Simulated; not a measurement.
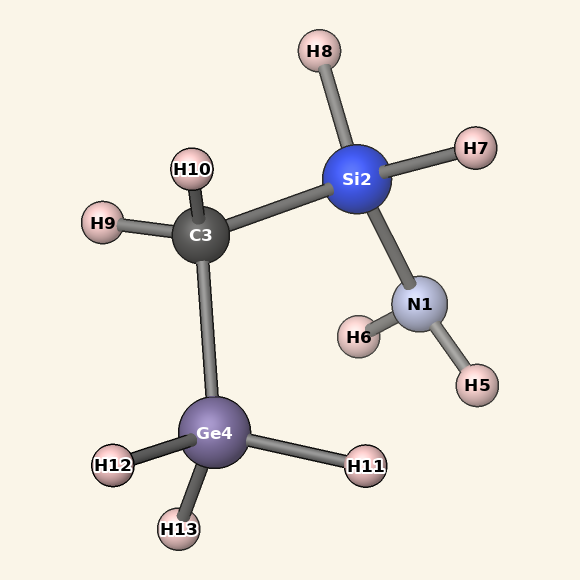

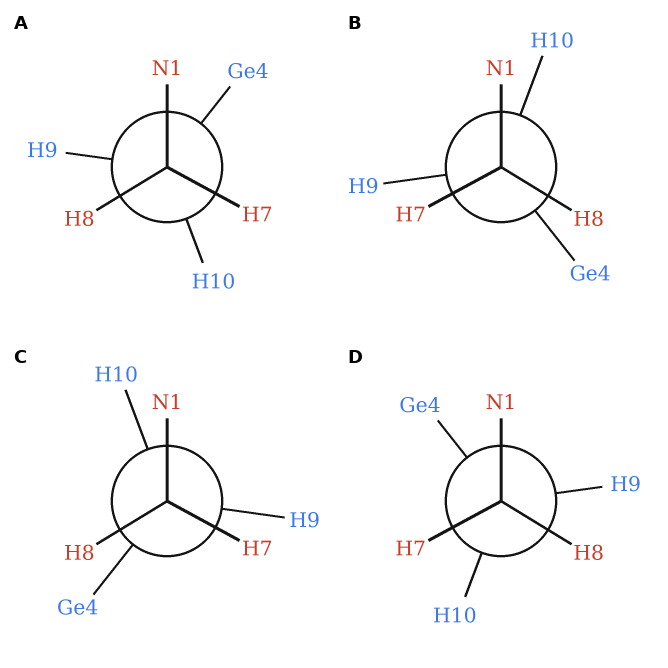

Depth is shown by fading: the farther an atom, the more it takes the colour of the background. Bonds that would overlap in a projection are set slightly apart. The geometry was computed by an optimisation with PBE-D4/def2-SVP. No frequency run is at hand to confirm it as a minimum.

> Which Newman projection shows the view along Si2–C3, with Si2 in front?

A. The torsion angle N1–Si2–C3–Ge4 is 38°, synclinal (gauche).

The calculation behind this (13 atoms in its input) needed 22 s (wall time) on 4 threads of Arm Neoverse V2. The host was shared, so the time is rough. The program was a development build.
